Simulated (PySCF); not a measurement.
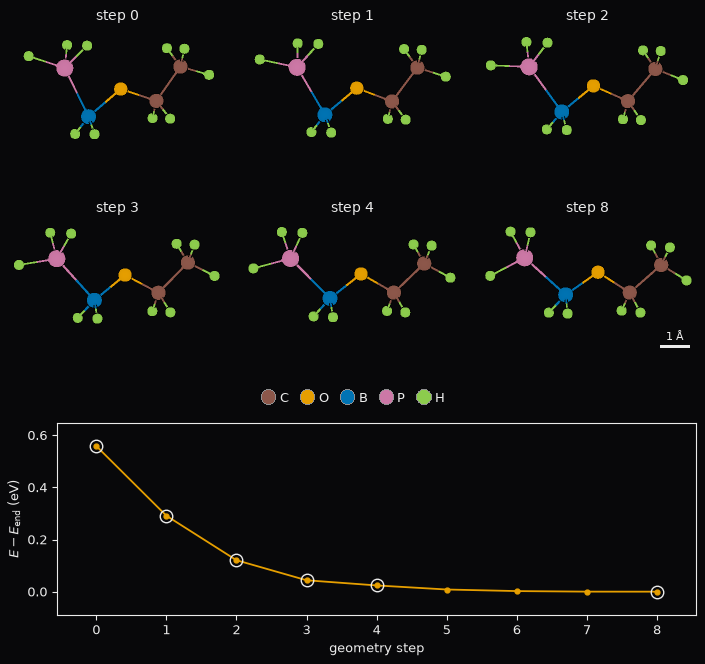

Frames of a relaxation of C₂H₁₀BOP, marked on the history of the run. The picture is a ball-and-stick view, seen at a tilt.

The start comes from GFN2-xTB. Its atoms were then displaced at random by about 0.01 Å.

Theory: PySCF 2.14.0, density-fitted response routines, PBE0-D3(BJ)/def2-SVP geometry optimisation, gas phase. 

### Describe the path.

The atom that moves furthest after the best rigid fit is an H atom (1.02 Å). By element the largest moves are H 1.02 Å, B 0.55 Å, C 0.45 Å, O 0.40 Å, P 0.38 Å. Some distances before and after: O–P 2.203 → 2.747 Å, B–O 1.530 → 1.426 Å, B–P 1.914 → 1.988 Å, B–H 1.178 → 1.236 Å. Bond angles that change, for instance: O–B–P 78.7° → 106.0°, B–P–H 135.0° → 113.1°, P–B–H 114.2° → 99.7°. After 8 geometry steps the energy has fallen by 0.558 eV. The run took 71 s on 1 thread of Intel(R) Xeon(R) Platinum 8259CL CPU @ 2.50GHz (shared host). From step 0 to 1: an H atom moves most (0.19 Å), energy −0.267 eV. From step 1 to 2: an H atom moves most (0.25 Å), energy −0.171 eV. From step 2 to 3: an H atom moves most (0.27 Å), energy −0.077 eV. From step 3 to 4: an H atom moves most (0.14 Å), energy −0.020 eV. From step 4 to 8: an H atom moves most (0.26 Å), energy −0.024 eV.

```
step  E − E(0), eV
   0        0.0000
   1       -0.2672
   2       -0.4378
   3       -0.5147
   4       -0.5345
   5       -0.5501
   6       -0.5562
   7       -0.5583
   8       -0.5584
```
